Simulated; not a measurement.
Geometry relaxation, with input and output: HfZnO3 (part 1 of 3)

The run: geometry relaxation of HfZnO3 (10 atoms in the cell). Method and program: DFT, PBEsol, plane waves, PAW, no spin polarisation.

The structure was built on a prototype by a generator; it need not be a known phase. Figures and captions count atoms from 1; the log counts them from 0 in places.

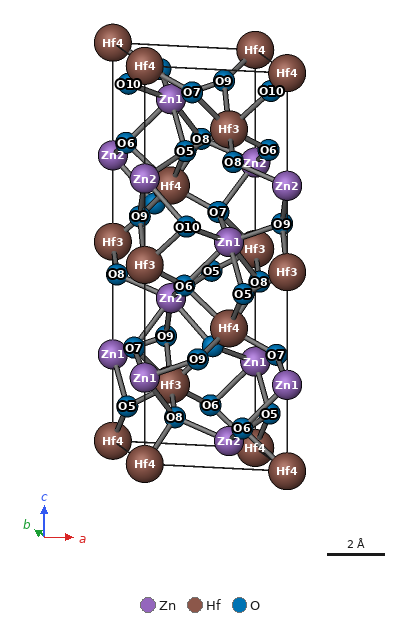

*The starting structure (ball-and-stick view of the cell 3 times as large as that of the calculation, set on its symmetry axes, seen slightly off an axis; atoms are numbered from 1 in the order of the input).*

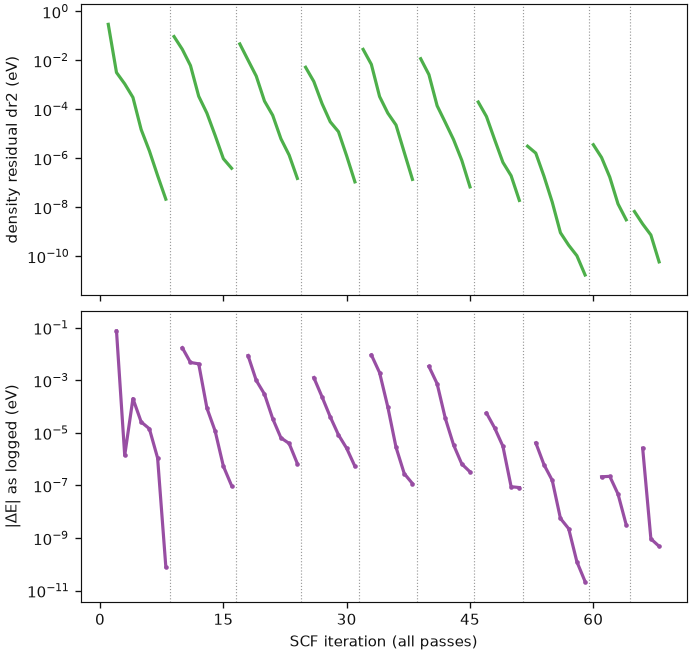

*Convergence of the self-consistent field: density residual dr2 and size of the energy change against the SCF iteration. The dotted lines part the SCF passes of the relaxation: geometry steps, rejected trials and re-solves on a re-selected basis.*

The 10 passes take 4 to 8 iterations each, 68 in all.

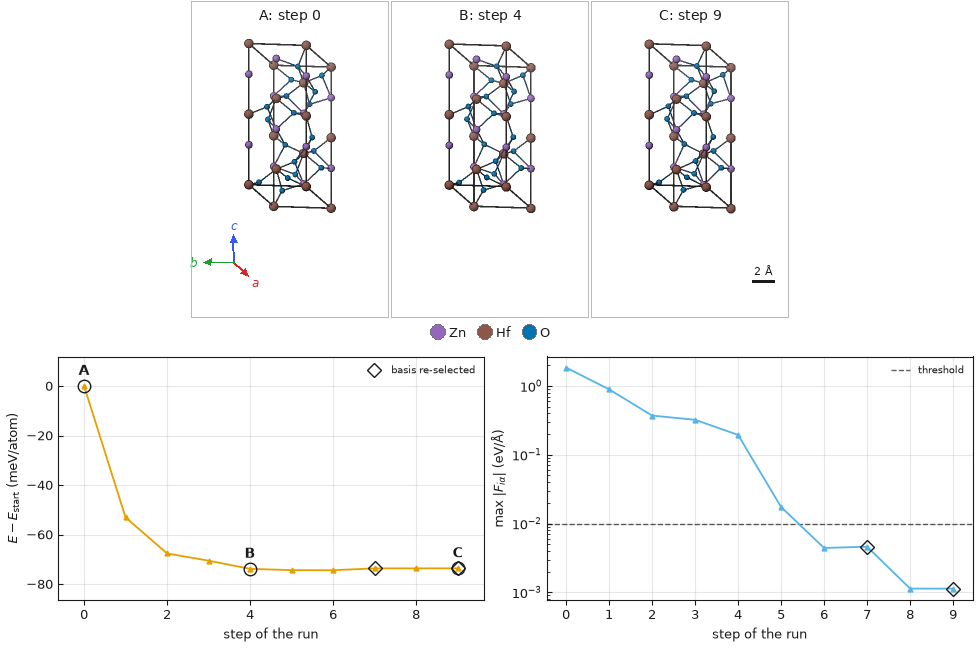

*Frames of the relaxation (ball-and-stick view of the cell 3 times as large as that of the calculation, set on its symmetry axes, seen at an oblique angle) above the curves, on which the letters mark them (the first geometry is step 0 here and step 1 in the log).*

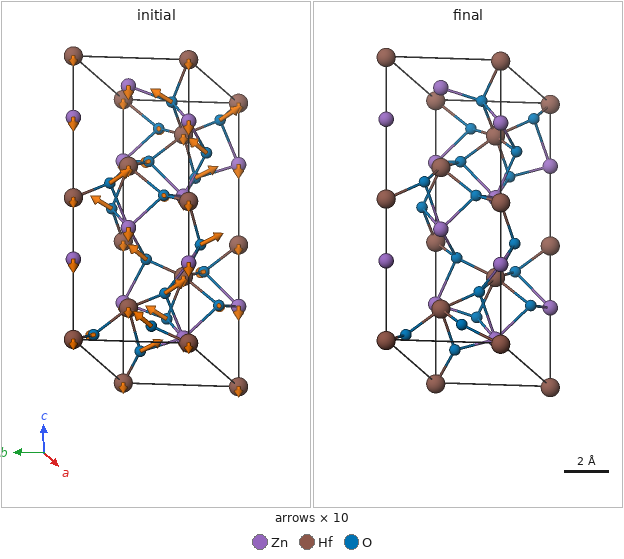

*Before (left) and after (right) the relaxation, at one scale (ball-and-stick view of the cell 3 times as large as that of the calculation, set on its symmetry axes, seen at an oblique angle). The orange arrows give the displacements (without the part carried along by the change of the cell), magnified 10 times.*

The largest moves relative to the cell, 0.12 Å, are those of O5, O6, O7, O8, O9 and O10. Largest moves by element: O 0.12 Å, Zn 0.07 Å, Hf 0.06 Å. The drawn cell changes as follows: a = b 5.307 → 5.271 Å (−0.7 %), c 14.320 → 14.300 Å (−0.1 %); the volume changes by −1.5 %. Among the contacts that change: Zn1–O10 2.137 → 1.988 Å, Hf3–O5 1.936 → 2.045 Å, Zn1–O5 2.295 → 2.374 Å, Hf3–O10 2.199 → 2.128 Å. Among the angles that change: Zn1–O9–Hf3 93.1° → 99.0°, Zn2–O9–Hf4 95.8° → 90.0°, Hf3–O9–Hf4 139.8° → 135.7°. The space group stays R3c (No. 161). After 7 geometry steps the energy has fallen by 73.7 meV per atom. Largest force component: 1.9 eV/Å at the start, 0.0011 eV/Å at the end. The pressure goes from 3.71 to 0.02 GPa. 1 further SCF at an unchanged geometry re-selected the plane-wave basis for the new cell. The energy change given includes the shifts at the re-selections in mid-walk, which come without any move. A last SCF at the same geometry on a re-selected plane-wave basis shifts the energy by +0.0 meV per atom. (Atoms are counted from 1 in the order of the input.)

These pictures come from the run below.

The input
```yaml
crystal:
  lattice:
    - [2.65345983, 1.5319757471, 4.7734198]
    - [-2.65345983, 1.5319757471, 4.7734198]
    - [0.0, -3.0639514943, 4.7734198]
  atoms:
    - { symbol: Zn, position: [0.783, 0.783, 0.783] }
    - { symbol: Zn, position: [0.283, 0.283, 0.283] }
    - { symbol: Hf, position: [0.5, 0.5, 0.5] }
    - { symbol: Hf, position: [1.0, 1.0, 0.0] }
    - { symbol: O, position: [0.611, 0.219, 0.859] }
    - { symbol: O, position: [0.859, 0.611, 0.219] }
    - { symbol: O, position: [0.111, 0.359, 0.719] }
    - { symbol: O, position: [0.219, 0.859, 0.611] }
    - { symbol: O, position: [0.719, 0.111, 0.359] }
    - { symbol: O, position: [0.359, 0.719, 0.111] }
kpoints:
  mp_grid: { grid: [6, 6, 6] }
hamiltonian:
  xc: pbesol
scf:
  occupations: { method: fermi_dirac, width: 0.03 }
relax:
  f_tol: 0.01
  cell: {}
  max_steps: 120
```

Launched with:
```bash
dft run input.yaml --threads 4 --pin off --max-ram 4608MiB --backend cpu --events-out ev --progress --plain --runs-dir out
```

The program's output
```
Engine: dft, aarch64-unknown-linux-gnu
Pseudopotentials: kind: paw
Pseudopotential: Zn, paw, valence charge 12, recommended cutoff 420 eV (normal), Zn.paw
Pseudopotential: Hf, paw, valence charge 26, recommended cutoff 420 eV (normal), Hf.paw
Pseudopotential: O, paw, valence charge 6, recommended cutoff 420 eV (normal), O.paw
Functional definition: PBEsol
  exchange = pbesol_x
  correlation = pbesol_c
Crystal: 10 atoms, lattice volume = 116.425 Å³
Basis set: ecut = 420 eV, 2271 PW (Γ), exchange–correlation on 80×80×80 points (8 copies of the dense FFT grid, shifted against one another)
Bands: 68, of which v1, the nominal top of the filled ones, is band 56 counted from 1 (55 counted from 0)
Symmetry: 6 space group operations
Space group: R3c (ITA 161), of the structure as read, at distance tolerance 4.9e-5 Å
k-points: 32 of 216 (time reversal used)
Non-local potential: Zn, projectors of the file, l = 0: 2, l = 1: 2, l = 2: 3, l = 3: 1
Non-local potential: Hf, projectors of the file, l = 0: 3, l = 1: 2, l = 2: 2, l = 3: 3
Non-local potential: O, projectors of the file, l = 0: 2, l = 1: 2, l = 2: 1
PAW form: soft (Blöchl's): semilocal exchange-correlation on the pseudo side does not see the compensation charge
PAW frozen core: Zn, regenerated for the run's functional, and the local potential with it (the file was generated under x = pbe(κ = 0.804, μ = 0.2195149727645171), c = pbe(β = 0.06672455060314922))
PAW frozen core: Hf, regenerated for the run's functional, and the local potential with it (the file was generated under x = pbe(κ = 0.804, μ = 0.2195149727645171), c = pbe(β = 0.06672455060314922))
PAW frozen core: O, regenerated for the run's functional, and the local potential with it (the file was generated under x = pbe(κ = 0.804, μ = 0.2195149727645171), c = pbe(β = 0.06672455060314922))
PAW one-centre angular grid: Zn, 590 points (default); XC on 64 Gauss nodes
PAW one-centre angular grid: Hf, 590 points (default); XC on 64 Gauss nodes
PAW one-centre angular grid: O, 110 points (default); XC on 64 Gauss nodes
Initial density: superposition of atomic densities (neutral atoms: chi_scale 0, normalization atom), corrected by the library's trained network
Initial wavefunctions: pseudopotential atomic-orbital guess
Functional: x = pbesol(κ = 0.804, μ = 0.12345679012345678), c = pbesol(β = 0.046)
SCF iter   1: F=—  HF=-41133.352890 eV  |F-HF|=—  |Δ(HF+E_count)|=         —  Δρ=1.75e-2  dr2=2.92e-1  ethr=1.77e-3  ⟨swp⟩=6.0  Hψ=7326  notcnv=0  defer=37
preconditioner: auto → Resta (q_TF=auto, 2.711 Å⁻¹)  ε∞=5.9  [insulator: Δε(μ)=3.039 eV  Ē_g=16.090 eV  σ=0.030 eV  W_gap=1.00  n_scr=46 (ndim 8)  ℏωp=35.8 eV  f_vac=0.040  D(μ)=0.00/eV (n_scr^D=0)  ε∞_Penn≈5.9]
SCF iter   2: F=—  HF=-41133.278129 eV  |F-HF|=—  |Δ(HF+E_count)|=   7.48e-2  Δρ=2.62e-3  dr2=3.14e-3  ethr=2.60e-4  ⟨swp⟩=2.0  Hψ=4219  notcnv=0  defer=120
SCF iter   3: F=—  HF=-41133.278130 eV  |F-HF|=—  |Δ(HF+E_count)|=   1.38e-6  Δρ=1.29e-3  dr2=1.08e-3  ethr=2.80e-6  ⟨swp⟩=2.0  Hψ=3432  notcnv=0  defer=120
SCF iter   4: F=—  HF=-41133.278330 eV  |F-HF|=—  |Δ(HF+E_count)|=   2.00e-4  Δρ=6.52e-4  dr2=3.02e-4  ethr=9.62e-7  ⟨swp⟩=3.0  Hψ=4284  notcnv=0  defer=120
SCF iter   5: F=—  HF=-41133.278304 eV  |F-HF|=—  |Δ(HF+E_count)|=   2.59e-5  Δρ=1.22e-4  dr2=1.47e-5  ethr=2.70e-7  ⟨swp⟩=3.0  Hψ=4682  notcnv=0  defer=120
SCF iter   6: F=—  HF=-41133.278318 eV  |F-HF|=—  |Δ(HF+E_count)|=   1.42e-5  Δρ=5.16e-5  dr2=1.98e-6  ethr=1.31e-8  ⟨swp⟩=2.0  Hψ=3848  notcnv=0  defer=120
SCF iter   7: F=—  HF=-41133.278317 eV  |F-HF|=—  |Δ(HF+E_count)|=   1.10e-6  Δρ=1.30e-5  dr2=1.94e-7  ethr=1.77e-9  ⟨swp⟩=2.0  Hψ=3401  notcnv=0  defer=120
SCF iter   8: F=-41133.278317 eV  HF=-41133.278317 eV  |F-HF|=1.86e-9  |Δ(HF+E_count)|=  8.00e-11  Δρ=3.92e-6  dr2=2.10e-8  ethr=8.93e-11  ⟨swp⟩=5.0  Hψ=8163  notcnv=0
SCF 1 converged in 8 iterations: F = -41133.278317 eV  dr2 = 2.10e-8
  greatest PAW one-centre occupation: 0.999 electrons in one spin orbital (limit 2), on the Hf atom at site 3 (counted from 0), in its partial waves of l = 3
relax step   1: F+E_penalty+E_count = -41133.27831737 eV  Δ(F+E_penalty+E_count) = +0.000e0 eV  max|allowed force component| = 1.855e0 eV/Å  Δτ_max = 0.0000 Å  P = +3.713 GPa  Ω = 116.425 Å³  (8 SCF iters, dr2 threshold 1.00e-7 eV, accepted)
Crystal: 10 atoms, lattice volume = 117.000 Å³
Basis set: ecut = 420 eV, 2285 PW (Γ), exchange–correlation on 80×80×80 points (8 copies of the dense FFT grid, shifted against one another)
Initial density: handed on by an earlier stage of this run
Initial wavefunctions: those handed on with the density
iter 1 solved again at ethr=8.10e-5 eV; its pass at ethr=3.10e-3 eV (dr2=9.07e-2 eV) is discarded
SCF iter   1: F=—  HF=-41133.835197 eV  |F-HF|=—  |Δ(HF+E_count)|=         —  Δρ=9.99e-3  dr2=9.25e-2  ethr=8.10e-5  ⟨swp⟩=2.6  Hψ=9683  notcnv=0
preconditioner: auto → Resta (q_TF=auto, 2.709 Å⁻¹)  ε∞=5.9  [insulator: Δε(μ)=3.324 eV  Ē_g=16.086 eV  σ=0.030 eV  W_gap=1.00  n_scr=46 (ndim 8)  ℏωp=35.7 eV  f_vac=0.043  D(μ)=0.00/eV (n_scr^D=0)  ε∞_Penn≈5.9]
SCF iter   2: F=—  HF=-41133.817952 eV  |F-HF|=—  |Δ(HF+E_count)|=   1.72e-2  Δρ=5.26e-3  dr2=2.80e-2  ethr=8.10e-5  ⟨swp⟩=2.7  Hψ=3441  notcnv=0
SCF iter   3: F=—  HF=-41133.813221 eV  |F-HF|=—  |Δ(HF+E_count)|=   4.73e-3  Δρ=2.17e-3  dr2=6.03e-3  ethr=2.50e-5  ⟨swp⟩=2.1  Hψ=3922  notcnv=0
SCF iter   4: F=—  HF=-41133.809029 eV  |F-HF|=—  |Δ(HF+E_count)|=   4.19e-3  Δρ=5.76e-4  dr2=3.37e-4  ethr=5.38e-6  ⟨swp⟩=2.0  Hψ=4349  notcnv=0
SCF iter   5: F=—  HF=-41133.809115 eV  |F-HF|=—  |Δ(HF+E_count)|=   8.68e-5  Δρ=2.43e-4  dr2=6.83e-5  ethr=3.01e-7  ⟨swp⟩=2.0  Hψ=3968  notcnv=0
SCF iter   6: F=—  HF=-41133.809104 eV  |F-HF|=—  |Δ(HF+E_count)|=   1.16e-5  Δρ=1.03e-4  dr2=8.42e-6  ethr=6.10e-8  ⟨swp⟩=2.0  Hψ=3668  notcnv=0
SCF iter   7: F=—  HF=-41133.809104 eV  |F-HF|=—  |Δ(HF+E_count)|=   5.35e-7  Δρ=3.35e-5  dr2=9.47e-7  ethr=8.93e-10  ⟨swp⟩=3.0  Hψ=9806  notcnv=0
SCF iter   8: F=-41133.809104 eV  HF=-41133.809104 eV  |F-HF|=4.16e-8  |Δ(HF+E_count)|=   9.72e-8  Δρ=1.95e-5  dr2=3.85e-7  ethr=8.46e-10  ⟨swp⟩=4.9  Hψ=8430  notcnv=0
SCF 2 converged in 8 iterations: F = -41133.809104 eV  dr2 = 3.85e-7
relax step   2: F+E_penalty+E_count = -41133.80910429 eV  Δ(F+E_penalty+E_count) = -5.308e-1 eV  max|allowed force component| = 8.959e-1 eV/Å  Δτ_max = 0.0794 Å  P = -2.478 GPa  Ω = 117.000 Å³  energy of the carried Pulay correction = -2.593e-3 eV  (8 SCF iters, dr2 threshold 1.00e-6 eV, accepted)
Crystal: 10 atoms, lattice volume = 112.694 Å³
Basis set: ecut = 420 eV, 2217 PW (Γ), exchange–correlation on 80×80×80 points (8 copies of the dense FFT grid, shifted against one another)
iter 1 solved again at ethr=4.11e-5 eV; its pass at ethr=3.10e-3 eV (dr2=4.60e-2 eV) is discarded
SCF iter   1: F=—  HF=-41133.964647 eV  |F-HF|=—  |Δ(HF+E_count)|=         —  Δρ=8.78e-3  dr2=4.62e-2  ethr=4.11e-5  ⟨swp⟩=2.8  Hψ=9894  notcnv=0
preconditioner: auto → Resta (q_TF=auto, 2.725 Å⁻¹)  ε∞=6.0  [insulator: Δε(μ)=3.644 eV  Ē_g=16.288 eV  σ=0.030 eV  W_gap=1.00  n_scr=34 (ndim 8)  ℏωp=36.4 eV  f_vac=0.029  D(μ)=0.00/eV (n_scr^D=0)  ε∞_Penn≈6.0]
SCF iter   2: F=—  HF=-41133.955982 eV  |F-HF|=—  |Δ(HF+E_count)|=   8.67e-3  Δρ=4.21e-3  dr2=1.01e-2  ethr=4.11e-5  ⟨swp⟩=2.0  Hψ=3201  notcnv=0
SCF iter   3: F=—  HF=-41133.955005 eV  |F-HF|=—  |Δ(HF+E_count)|=   9.77e-4  Δρ=1.52e-3  dr2=2.24e-3  ethr=9.04e-6  ⟨swp⟩=3.0  Hψ=4280  notcnv=0
SCF iter   4: F=—  HF=-41133.954708 eV  |F-HF|=—  |Δ(HF+E_count)|=   2.96e-4  Δρ=4.59e-4  dr2=2.14e-4  ethr=2.00e-6  ⟨swp⟩=2.0  Hψ=3591  notcnv=0
SCF iter   5: F=—  HF=-41133.954674 eV  |F-HF|=—  |Δ(HF+E_count)|=   3.44e-5  Δρ=2.35e-4  dr2=5.61e-5  ethr=1.91e-7  ⟨swp⟩=2.0  Hψ=3968  notcnv=0
SCF iter   6: F=—  HF=-41133.954680 eV  |F-HF|=—  |Δ(HF+E_count)|=   6.43e-6  Δρ=7.32e-5  dr2=6.18e-6  ethr=5.01e-8  ⟨swp⟩=2.0  Hψ=3520  notcnv=0
SCF iter   7: F=—  HF=-41133.954684 eV  |F-HF|=—  |Δ(HF+E_count)|=   3.92e-6  Δρ=3.98e-5  dr2=1.33e-6  ethr=5.52e-9  ⟨swp⟩=2.0  Hψ=3520  notcnv=0
SCF iter   8: F=-41133.954684 eV  HF=-41133.954683 eV  |F-HF|=5.05e-8  |Δ(HF+E_count)|=   6.70e-7  Δρ=1.06e-5  dr2=1.48e-7  ethr=8.93e-10  ⟨swp⟩=5.0  Hψ=8682  notcnv=0
SCF 3 converged in 8 iterations: F = -41133.954684 eV  dr2 = 1.48e-7
relax step   3: F+E_penalty+E_count = -41133.95468351 eV  Δ(F+E_penalty+E_count) = -1.456e-1 eV  max|allowed force component| = 3.719e-1 eV/Å  Δτ_max = 0.0648 Å  P = +2.257 GPa  Ω = 112.694 Å³  energy of the carried Pulay correction = +1.713e-2 eV  (8 SCF iters, dr2 threshold 1.00e-6 eV, accepted)
Crystal: 10 atoms, lattice volume = 114.005 Å³
Basis set: ecut = 420 eV, 2235 PW (Γ), exchange–correlation on 80×80×80 points (8 copies of the dense FFT grid, shifted against one another)
iter 1 solved again at ethr=4.64e-6 eV; its pass at ethr=3.10e-3 eV (dr2=5.19e-3 eV) is discarded
SCF iter   1: F=—  HF=-41133.985341 eV  |F-HF|=—  |Δ(HF+E_count)|=         —  Δρ=2.95e-3  dr2=5.15e-3  ethr=4.64e-6  ⟨swp⟩=2.7  Hψ=9566  notcnv=0
preconditioner: auto → Resta (q_TF=auto, 2.720 Å⁻¹)  ε∞=6.0  [insulator: Δε(μ)=3.537 eV  Ē_g=16.201 eV  σ=0.030 eV  W_gap=1.00  n_scr=34 (ndim 8)  ℏωp=36.1 eV  f_vac=0.036  D(μ)=0.00/eV (n_scr^D=0)  ε∞_Penn≈6.0]
SCF iter   2: F=—  HF=-41133.984084 eV  |F-HF|=—  |Δ(HF+E_count)|=   1.26e-3  Δρ=1.46e-3  dr2=1.35e-3  ethr=4.60e-6  ⟨swp⟩=3.0  Hψ=4107  notcnv=0
SCF iter   3: F=—  HF=-41133.983851 eV  |F-HF|=—  |Δ(HF+E_count)|=   2.33e-4  Δρ=4.16e-4  dr2=1.69e-4  ethr=1.21e-6  ⟨swp⟩=2.0  Hψ=3098  notcnv=0
SCF iter   4: F=—  HF=-41133.983811 eV  |F-HF|=—  |Δ(HF+E_count)|=   4.03e-5  Δρ=1.66e-4  dr2=3.04e-5  ethr=1.51e-7  ⟨swp⟩=2.0  Hψ=3587  notcnv=0
SCF iter   5: F=—  HF=-41133.983819 eV  |F-HF|=—  |Δ(HF+E_count)|=   8.33e-6  Δρ=1.14e-4  dr2=1.20e-5  ethr=2.71e-8  ⟨swp⟩=2.0  Hψ=3538  notcnv=0
SCF iter   6: F=—  HF=-41133.983817 eV  |F-HF|=—  |Δ(HF+E_count)|=   2.56e-6  Δρ=2.94e-5  dr2=1.22e-6  ethr=1.07e-8  ⟨swp⟩=2.0  Hψ=3072  notcnv=0
SCF iter   7: F=-41133.983817 eV  HF=-41133.983817 eV  |F-HF|=5.35e-8  |Δ(HF+E_count)|=   5.29e-7  Δρ=9.52e-6  dr2=1.07e-7  ethr=8.93e-10  ⟨swp⟩=4.0  Hψ=7675  notcnv=0
SCF 4 converged in 7 iterations: F = -41133.983817 eV  dr2 = 1.07e-7
relax step   4: F+E_penalty+E_count = -41133.98381735 eV  Δ(F+E_penalty+E_count) = -2.913e-2 eV  max|allowed force component| = 3.226e-1 eV/Å  Δτ_max = 0.0157 Å  P = +0.334 GPa  Ω = 114.005 Å³  energy of the carried Pulay correction = +1.105e-2 eV  (7 SCF iters, dr2 threshold 1.00e-6 eV, accepted)
Crystal: 10 atoms, lattice volume = 114.313 Å³
Basis set: ecut = 420 eV, 2259 PW (Γ), exchange–correlation on 80×80×80 points (8 copies of the dense FFT grid, shifted against one another)
iter 1 solved again at ethr=2.45e-5 eV; its pass at ethr=3.10e-3 eV (dr2=2.74e-2 eV) is discarded
SCF iter   1: F=—  HF=-41134.028006 eV  |F-HF|=—  |Δ(HF+E_count)|=         —  Δρ=7.52e-3  dr2=2.77e-2  ethr=2.45e-5  ⟨swp⟩=2.5  Hψ=9400  notcnv=0
preconditioner: auto → Resta (q_TF=auto, 2.719 Å⁻¹)  ε∞=6.0  [insulator: Δε(μ)=3.560 eV  Ē_g=16.185 eV  σ=0.030 eV  W_gap=1.00  n_scr=34 (ndim 8)  ℏωp=36.1 eV  f_vac=0.031  D(μ)=0.00/eV (n_scr^D=0)  ε∞_Penn≈6.0]
SCF iter   2: F=—  HF=-41134.018845 eV  |F-HF|=—  |Δ(HF+E_count)|=   9.16e-3  Δρ=3.74e-3  dr2=6.75e-3  ethr=2.45e-5  ⟨swp⟩=2.0  Hψ=3339  notcnv=0
SCF iter   3: F=—  HF=-41134.016905 eV  |F-HF|=—  |Δ(HF+E_count)|=   1.94e-3  Δρ=6.18e-4  dr2=3.28e-4  ethr=6.02e-6  ⟨swp⟩=2.7  Hψ=3993  notcnv=0
SCF iter   4: F=—  HF=-41134.016808 eV  |F-HF|=—  |Δ(HF+E_count)|=   9.65e-5  Δρ=2.89e-4  dr2=6.90e-5  ethr=2.93e-7  ⟨swp⟩=2.0  Hψ=3968  notcnv=0
SCF iter   5: F=—  HF=-41134.016806 eV  |F-HF|=—  |Δ(HF+E_count)|=   2.81e-6  Δρ=1.57e-4  dr2=2.25e-5  ethr=6.16e-8  ⟨swp⟩=2.1  Hψ=3188  notcnv=0
SCF iter   6: F=—  HF=-41134.016806 eV  |F-HF|=—  |Δ(HF+E_count)|=   2.80e-7  Δρ=4.42e-5  dr2=1.72e-6  ethr=2.01e-8  ⟨swp⟩=2.0  Hψ=3501  notcnv=0
SCF iter   7: F=-41134.016806 eV  HF=-41134.016806 eV  |F-HF|=4.79e-8  |Δ(HF+E_count)|=   1.17e-7  Δρ=1.11e-5  dr2=1.35e-7  ethr=8.93e-10  ⟨swp⟩=5.0  Hψ=8404  notcnv=0
SCF 5 converged in 7 iterations: F = -41134.016806 eV  dr2 = 1.35e-7
  greatest PAW one-centre occupation: 0.999 electrons in one spin orbital (limit 2), on the Hf atom at site 2 (counted from 0), in its partial waves of l = 3
relax step   5: F+E_penalty+E_count = -41134.01680589 eV  Δ(F+E_penalty+E_count) = -3.299e-2 eV  max|allowed force component| = 1.947e-1 eV/Å  Δτ_max = 0.0624 Å  P = +0.274 GPa  Ω = 114.313 Å³  energy of the carried Pulay correction = +9.626e-3 eV  (7 SCF iters, dr2 threshold 1.00e-6 eV, accepted)
Crystal: 10 atoms, lattice volume = 114.758 Å³
iter 1 solved again at ethr=1.03e-5 eV; its pass at ethr=3.10e-3 eV (dr2=1.16e-2 eV) is discarded
```

The PBEsol relaxation behind this (10 atoms in its input) took 69 s on 4 threads of Arm Neoverse V1, with a peak memory of 0.59 GiB. The host was shared, and the program was a development build.
